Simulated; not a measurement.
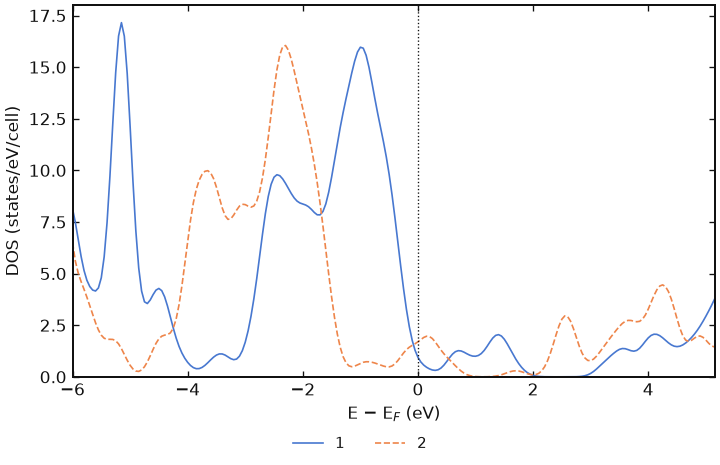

Densities of states of two runs on Sr$_{2}$ZnIO$_{6}$, space group I4/m (No. 87), 10 atoms in the cell, each from its own Fermi level, built from the levels of each run's k mesh with Gaussians 0.4 eV wide, which blur the band edges.

Input of the base run:

```
crystal:
  lattice:
    - [0.0, 6.024432, 0.0]
    - [6.024432, 0.0, 0.0]
    - [3.012216, 3.012216, -4.322613]
  atoms:
    - { symbol: I, position: [0.5, 0.5, 0.0] }
    - { symbol: O, position: [0.257, 0.257, 0.486] }
    - { symbol: O, position: [0.743, 0.743, 0.514] }
    - { symbol: O, position: [0.2238, 0.2934, 0.0] }
    - { symbol: O, position: [0.2934, 0.7762, 0.0] }
    - { symbol: O, position: [0.7762, 0.7066, 0.0] }
    - { symbol: O, position: [0.7066, 0.2238, 0.0] }
    - { symbol: Sr, position: [0.75, 0.25, 0.5] }
    - { symbol: Sr, position: [0.25, 0.75, 0.5] }
    - { symbol: Zn, position: [0.0, 0.0, 0.0] }
  symmetry: { tolerance: 0.0003 }
kpoints:
  mp_grid: { grid: [4, 4, 4], shift: [0, 0, 0] }
magnetization:
  spin_polarized: false
scf:
  occupations: { method: fermi_dirac }
hamiltonian:
  pseudopotentials: { kind: paw }
  xc: r2scan
basis:
  ecutwfc: 500
output:
  forces: true
  stress: true
  eigenvalues: true
```

Launched with:
```bash
dft run input.yaml --threads 1 --pin off --max-ram 2560MiB --backend cpu --events-out ev --progress --plain --runs-dir out
```

The second run changes total_charge from the default to 1 and kpoints.mp_grid.shift from [0, 0, 0] to [0.5, 0.5, 0.5].

Which curve is the changed run?

Curve 1. The base run has no gap on its mesh; the changed run has a gap of 0.16 eV on its mesh. The shifted mesh leaves out Γ and other symmetric points, so it misses a band edge and overstates the gap.

On the base run: The structure was built from a prototype or by substitution, so it need not be a known phase. The electron count is odd and the run has no spin polarisation, so a magnetic state may lie lower. The atoms aren't at rest in this cell (largest force 0.7 eV/Å), so the relaxed material can differ.

Cost: of two timed runs behind this (inputs of 10 atoms), the shorter took 18 s of wall time and the longer 31 s, on one thread (processor not recorded). The program was a development build.
